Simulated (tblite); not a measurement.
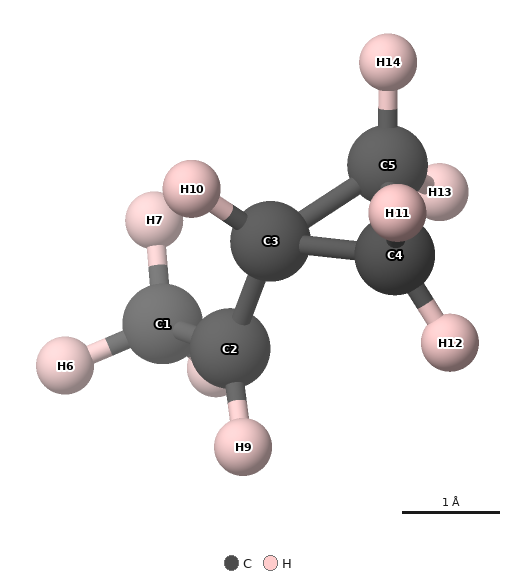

The structure as given in the input (ball-and-stick view, seen at a tilt; atoms are numbered from 1 in the order of the input).

Run report: C₅H₉, geometry relaxation (part 1 of 2)

- system: C₅H₉, multiplicity 2, SMILES C[CH]C1CC1
- method: GFN2-xTB geometry optimisation, gas phase (tblite 0.8.0)

It belongs to a series of runs on one base structure; here: X = H replaced by cPr.

**What the program printed**
```
step      E/eV     max force
  0    -413.25547    0.815
  1    -413.27118    0.236
  2    -413.27676    0.239
  3    -413.28344    0.189
  4    -413.28581    0.153
  5    -413.28854    0.148
  6    -413.28986    0.127
  7    -413.29080    0.074
  8    -413.29158    0.080
  9    -413.29245    0.086
 10    -413.29330    0.114
 11    -413.29420    0.101
 12    -413.29528    0.105
 13    -413.29663    0.097
 14    -413.29812    0.094
 15    -413.29946    0.093
 16    -413.30064    0.106
 17    -413.30197    0.131
 18    -413.30393    0.150
 19    -413.30712    0.171
 20    -413.31234    0.223
 21    -413.32017    0.280
 22    -413.33084    0.352
 23    -413.34144    0.477
 24    -413.30569    1.560
 25    -413.35656    0.271
 26    -413.36141    0.203
 27    -413.37295    0.232
 28    -413.37851    0.211
 29    -413.38536    0.196
 30    -413.39135    0.202
 31    -413.39657    0.220
 32    -413.40318    0.319
 33    -413.40984    0.295
 34    -413.41658    0.189
 35    -413.42167    0.177
 36    -413.42778    0.197
 37    -413.43476    0.305
 38    -413.44338    0.304
 39    -413.44825    0.217
 40    -413.45146    0.164
 41    -413.45369    0.152
 42    -413.45612    0.146
 43    -413.45901    0.145
 44    -413.46167    0.144
 45    -413.46590    0.157
 46    -413.47012    0.183
 47    -413.47396    0.195
 48    -413.47687    0.164
 49    -413.47926    0.103
 50    -413.48103    0.093
 51    -413.48211    0.082
 52    -413.48300    0.112
 53    -413.48391    0.080
 54    -413.48520    0.068
 55    -413.48573    0.059
 56    -413.48634    0.070
 57    -413.48690    0.066
 58    -413.48750    0.071
 59    -413.48790    0.059
 60    -413.48820    0.045
 61    -413.48852    0.047
 62    -413.48892    0.056
 63    -413.48926    0.052
 64    -413.48950    0.047
 65    -413.48970    0.046
 66    -413.48997    0.046
 67    -413.49028    0.039
 68    -413.49050    0.037
 69    -413.49060    0.029
 70    -413.49066    0.027
 71    -413.49075    0.026
 72    -413.49085    0.020
 73    -413.49091    0.012
 74    -413.49092    0.007
```

**Trajectory as extended XYZ (Å, eV, eV/Å), 16 of the 75 frames kept, from step=0 to step=74**
```
14
Properties=species:S:1:pos:R:3:forces:R:3 step=0 energy=-413.25547
C    -2.0125   -0.3122    0.0254   -0.1950   0.0940   0.1670
C    -0.6409   -0.7870   -0.2352    0.3170  -0.1770   0.1800
C     0.5069   -0.2055    0.4750   -0.2560  -0.3530  -0.6880
C     1.8055   -0.0648   -0.2688    0.2240  -0.1030   0.5690
C     0.9881    1.1499    0.0422    0.1870   0.3770  -0.1210
H    -2.6339   -1.1191    0.4389   -0.0340   0.1310  -0.1300
H    -2.0363    0.5318    0.7257    0.1480  -0.2570  -0.1390
H    -2.4720    0.0240   -0.9072   -0.1740  -0.0860  -0.0150
H    -0.4783   -1.6343   -0.8945   -0.1250   0.2820   0.1020
H     0.5441   -0.4323    1.5365    0.0830   0.1330   0.0810
H     2.7158   -0.2240    0.3040   -0.1030   0.0700  -0.2010
H     1.8661   -0.4034   -1.2900   -0.0720  -0.0260  -0.0060
H     0.4947    1.6471   -0.7869   -0.0120  -0.1360   0.1920
H     1.3519    1.8292    0.7978    0.0130   0.0520   0.0100
14
Properties=species:S:1:pos:R:3:forces:R:3 step=5 energy=-413.28854
C    -2.0188   -0.3163    0.0240   -0.0310  -0.0230   0.0440
C    -0.6448   -0.8035   -0.2172    0.0420  -0.0190  -0.0340
C     0.5073   -0.2131    0.4549   -0.0280   0.0280   0.0070
C     1.8151   -0.0707   -0.2529    0.0420   0.0350   0.0070
C     1.0074    1.1561    0.0406   -0.0500   0.0310  -0.0010
H    -2.6505   -1.1119    0.4280   -0.0750  -0.0230   0.0220
H    -2.0162    0.5160    0.7233   -0.0030   0.0080   0.0130
H    -2.4930    0.0113   -0.9064    0.0010  -0.0040  -0.0060
H    -0.4947   -1.6169   -0.9051   -0.0120   0.0080  -0.0990
H     0.5516   -0.4041    1.5236    0.0100   0.0440   0.1410
H     2.7293   -0.2223    0.2997    0.0220  -0.0260   0.0090
H     1.8609   -0.4022   -1.2771    0.0370  -0.0310  -0.0700
H     0.4932    1.6388   -0.7767    0.0520   0.0090  -0.0180
H     1.3526    1.8381    0.8042   -0.0080  -0.0370  -0.0150
14
Properties=species:S:1:pos:R:3:forces:R:3 step=10 energy=-413.29330
C    -2.0231   -0.3258    0.0301    0.0150   0.0010  -0.0040
C    -0.6449   -0.8105   -0.2160   -0.0140  -0.0030   0.0500
C     0.5070   -0.2146    0.4583   -0.0020   0.0350   0.0050
C     1.8187   -0.0693   -0.2510   -0.0250  -0.0490   0.0050
C     1.0074    1.1564    0.0378    0.0080  -0.0390  -0.0050
H    -2.6703   -1.1130    0.4312    0.0380  -0.0080   0.0200
H    -2.0138    0.5098    0.7258   -0.0250  -0.0130   0.0300
H    -2.4947    0.0051   -0.9017    0.0220  -0.0060   0.0090
H    -0.4998   -1.6027   -0.9327    0.0310   0.0700  -0.0240
H     0.5532   -0.3815    1.5382   -0.0350   0.0080  -0.1080
H     2.7347   -0.2262    0.2991   -0.0160   0.0110   0.0190
H     1.8693   -0.4049   -1.2771   -0.0080   0.0030   0.0300
H     0.5048    1.6424   -0.7841    0.0200  -0.0030  -0.0140
H     1.3509    1.8344    0.8050   -0.0110  -0.0060  -0.0130
14
Properties=species:S:1:pos:R:3:forces:R:3 step=15 energy=-413.29946
C    -2.0268   -0.3396    0.0468   -0.0240   0.0090   0.0150
C    -0.6493   -0.8236   -0.1995    0.0060   0.0340  -0.0700
C     0.4990   -0.2107    0.4547    0.0140  -0.0240  -0.0170
C     1.8163   -0.0834   -0.2429    0.0420   0.0600  -0.0040
C     1.0122    1.1515    0.0237    0.0380   0.0550  -0.0230
H    -2.6790   -1.1218    0.4479    0.0300  -0.0470  -0.0170
H    -2.0262    0.4934    0.7457    0.0180  -0.0030   0.0260
H    -2.4836   -0.0064   -0.8901   -0.0480  -0.0010   0.0090
H    -0.4886   -1.5382   -0.9901   -0.0120   0.0290  -0.0200
H     0.5359   -0.3474    1.5328   -0.0220  -0.0340   0.0840
H     2.7308   -0.2303    0.3110   -0.0080  -0.0320   0.0530
H     1.8790   -0.4143   -1.2684   -0.0330  -0.0620  -0.0030
H     0.5354    1.6459   -0.8076   -0.0270  -0.0310  -0.0300
H     1.3442    1.8245    0.7989    0.0240   0.0470  -0.0030
14
Properties=species:S:1:pos:R:3:forces:R:3 step=20 energy=-413.31234
C    -2.0345   -0.3585    0.0753    0.1000  -0.0670  -0.0690
C    -0.6468   -0.8028   -0.2162    0.0400   0.1020  -0.0930
C     0.4969   -0.1989    0.4522   -0.0930   0.1260   0.0660
C     1.8271   -0.0886   -0.2274   -0.1080  -0.1720   0.0920
C     1.0384    1.1618   -0.0061   -0.1010  -0.1410   0.0760
H    -2.6580   -1.1707    0.4645    0.0420   0.0100  -0.0080
H    -2.0390    0.4582    0.7971   -0.0070  -0.0870  -0.0520
H    -2.5035   -0.0229   -0.8555   -0.0900   0.0350   0.1070
H    -0.4772   -1.4065   -1.0966   -0.0500   0.0630   0.0630
H     0.4881   -0.3173    1.5393    0.0540   0.0680  -0.1540
H     2.7147   -0.2560    0.3650    0.0320   0.0260  -0.0930
H     1.8747   -0.4696   -1.2401    0.1140   0.0490   0.1110
H     0.5684    1.6271   -0.8618    0.0550  -0.0140   0.1050
H     1.3500    1.8444    0.7732    0.0130   0.0030  -0.1510
14
Properties=species:S:1:pos:R:3:forces:R:3 step=25 energy=-413.35656
C    -2.0310   -0.4231    0.1183   -0.2420   0.0550   0.0190
C    -0.6406   -0.6939   -0.3091   -0.1830  -0.0630  -0.0900
C     0.4619   -0.1454    0.4472   -0.0610  -0.0380  -0.0830
C     1.8261   -0.1453   -0.1506    0.0990   0.1030  -0.0630
C     1.0905    1.1551   -0.0614    0.0290   0.0110  -0.0610
H    -2.5648   -1.3034    0.4900    0.1070  -0.1220  -0.0160
H    -2.0593    0.3267    0.9081    0.0550  -0.0340   0.0310
H    -2.6120   -0.0510   -0.7242   -0.1180   0.0310  -0.0870
H    -0.4728   -1.0429   -1.3230   -0.0110   0.0730   0.2610
H     0.3803   -0.2298    1.5202   -0.0730   0.0540   0.1780
H     2.6825   -0.3156    0.4797    0.0500   0.0520   0.0740
H     1.8981   -0.6056   -1.1212    0.1610   0.0200  -0.1450
H     0.6575    1.5619   -0.9630    0.1020   0.0040  -0.0420
H     1.3830    1.9119    0.6521    0.0860  -0.1450   0.0230
14
Properties=species:S:1:pos:R:3:forces:R:3 step=30 energy=-413.39135
C    -2.0678   -0.4540    0.1311    0.0760   0.0020   0.0570
C    -0.6746   -0.6267   -0.3466    0.0360   0.0710   0.0980
C     0.4348   -0.1234    0.4335    0.0360   0.1170  -0.0420
C     1.8306   -0.1743   -0.1202    0.0340   0.0340  -0.0480
C     1.1251    1.1404   -0.1002    0.0470   0.0540  -0.0220
H    -2.4936   -1.3983    0.4918   -0.0610   0.0510  -0.1140
H    -2.0659    0.2427    0.9695   -0.1470  -0.0160   0.0030
H    -2.7130   -0.0619   -0.6620    0.0430  -0.1450   0.1340
H    -0.4847   -0.8444   -1.3819   -0.1010  -0.0900  -0.0900
H     0.3102   -0.1606    1.5119    0.0190  -0.0070  -0.0780
H     2.6677   -0.3238    0.5455   -0.0860   0.0070   0.0930
H     1.9652   -0.6550   -1.0774   -0.0200  -0.0130  -0.0310
H     0.7369    1.5324   -1.0281    0.0820  -0.0040  -0.0340
H     1.4285    1.9064    0.5959    0.0430  -0.0610   0.0740
14
Properties=species:S:1:pos:R:3:forces:R:3 step=35 energy=-413.42167
C    -2.0779   -0.4956    0.1649   -0.0850  -0.0550  -0.0310
C    -0.6996   -0.5275   -0.3878   -0.1500   0.0360   0.0130
C     0.4187   -0.0601    0.3942   -0.0020  -0.0520  -0.0330
C     1.8448   -0.1938   -0.0964   -0.1050  -0.0360   0.0450
C     1.1906    1.1432   -0.1485    0.0470  -0.0140   0.0250
H    -2.4352   -1.4904    0.4537    0.0890  -0.0560   0.0580
H    -2.1239    0.1437    1.0459    0.0290  -0.0690   0.0500
H    -2.8085   -0.1245   -0.5553    0.1100   0.0420  -0.1270
H    -0.5509   -0.6561   -1.4475   -0.0940  -0.0820   0.0160
H     0.2501   -0.0853    1.4670    0.1130   0.0520  -0.0640
H     2.6150   -0.3356    0.6494   -0.0470  -0.0810  -0.0650
H     2.0231   -0.7157   -1.0278   -0.0520   0.0280   0.1160
H     0.8561    1.5041   -1.1083    0.1070   0.1390   0.0270
H     1.4969    1.8931    0.5593    0.0390   0.1480  -0.0300
14
Properties=species:S:1:pos:R:3:forces:R:3 step=39 energy=-413.44825
C    -2.1025   -0.5342    0.1879    0.0800  -0.0090  -0.0560
C    -0.7468   -0.4477   -0.4156    0.0790   0.0140   0.2020
C     0.3961   -0.0116    0.3509    0.0300   0.0850   0.0680
C     1.8367   -0.2100   -0.0716    0.0290   0.0110  -0.0370
C     1.2475    1.1526   -0.1704   -0.0460   0.0580  -0.0130
H    -2.3808   -1.5684    0.4308    0.0500   0.0510  -0.0030
H    -2.1659    0.0527    1.1068    0.0470  -0.0960  -0.0700
H    -2.8500   -0.1650   -0.5142   -0.0450  -0.0040  -0.0010
H    -0.6408   -0.5741   -1.4787   -0.0040  -0.0480  -0.0270
H     0.2482   -0.0157    1.4232   -0.1210   0.0420   0.0670
H     2.5680   -0.3678    0.7102   -0.0930  -0.1020  -0.0280
H     2.0507   -0.7507   -0.9787   -0.0660  -0.0270  -0.0730
H     0.9797    1.5260   -1.1461    0.0670   0.0370  -0.0250
H     1.5593    1.9136    0.5284   -0.0060  -0.0120  -0.0060
14
Properties=species:S:1:pos:R:3:forces:R:3 step=44 energy=-413.46167
C    -2.0997   -0.5482    0.1865    0.0050  -0.0220   0.0270
C    -0.7480   -0.4238   -0.4114   -0.0520   0.0250  -0.0470
C     0.3880    0.0295    0.3501    0.0440  -0.0860   0.0010
C     1.8301   -0.2103   -0.0728   -0.1370  -0.0120   0.0310
C     1.2659    1.1653   -0.1773    0.0520  -0.0270   0.0060
H    -2.3471   -1.5899    0.4208   -0.0130  -0.0430  -0.0690
H    -2.1716    0.0071    1.1196    0.0250   0.0520   0.0240
H    -2.8637   -0.1809   -0.5026    0.0350  -0.0510   0.0430
H    -0.6618   -0.5678   -1.4763    0.1130  -0.0020   0.0370
H     0.2240    0.0212    1.4251   -0.0020   0.1120  -0.0900
H     2.5338   -0.4101    0.7227    0.0030  -0.0050  -0.0480
H     2.0307   -0.7648   -0.9795   -0.1090   0.0680   0.0490
H     1.0366    1.5469   -1.1594   -0.0230  -0.0210  -0.0380
H     1.5822    1.9252    0.5176    0.0600   0.0120   0.0740
```

The GFN2-xTB geometry optimisation behind this (14 atoms in its input) took 0.31 s on one thread of Arm Neoverse V1, with a peak memory of 0.18 GiB. The host was shared with other jobs, which can slow a run.
